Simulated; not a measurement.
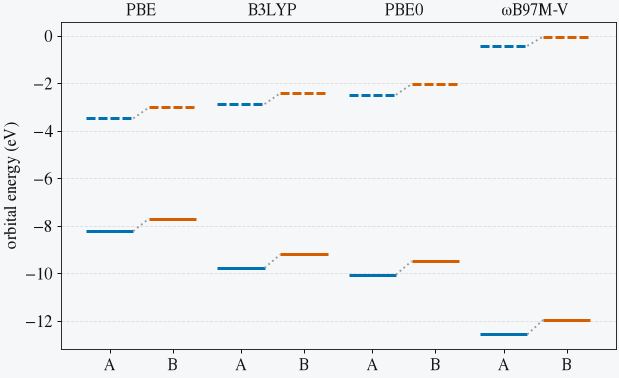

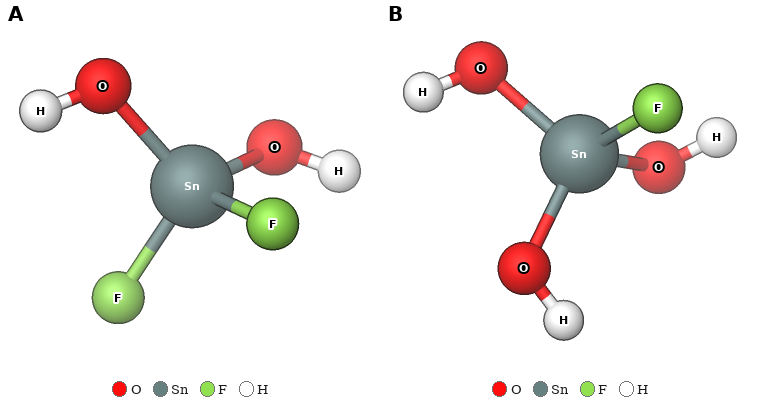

One change: A, SnH₂O₂F₂ (SMILES [OH][Sn]([OH])([F])[F]), becomes B, SnH₃O₃F (SMILES [OH][Sn]([OH])([OH])[F]). F on Sn is replaced by OH. HOMO (solid) and LUMO (dashed) computed in def2-TZVPP at PBE0-D4/def2-TZVP geometries, both minima by their frequencies, gas phase.

**What does the change do to HOMO and LUMO?**

PBE: the HOMO rises by 0.53 eV, the LUMO rises by 0.46 eV, and the separation goes from 4.74 to 4.68 eV. B3LYP: the HOMO rises by 0.57 eV, the LUMO rises by 0.46 eV, and the separation goes from 6.89 to 6.79 eV. PBE0: the HOMO rises by 0.57 eV, the LUMO rises by 0.46 eV, and the separation goes from 7.57 to 7.45 eV. ωB97M-V: the HOMO rises by 0.61 eV, the LUMO rises by 0.38 eV, and the separation goes from 12.14 to 11.92 eV.

**Do the functionals agree on the effect?**

They agree on the direction for both levels; the HOMO shift lies between 0.53 and 0.61 eV and the LUMO shift between 0.38 and 0.46 eV, while the separations themselves differ by up to 7.4 eV between functionals.

Known limits of this run: core potentials past krypton; spin-orbit coupling is left out, and with Sn it can shift these values.
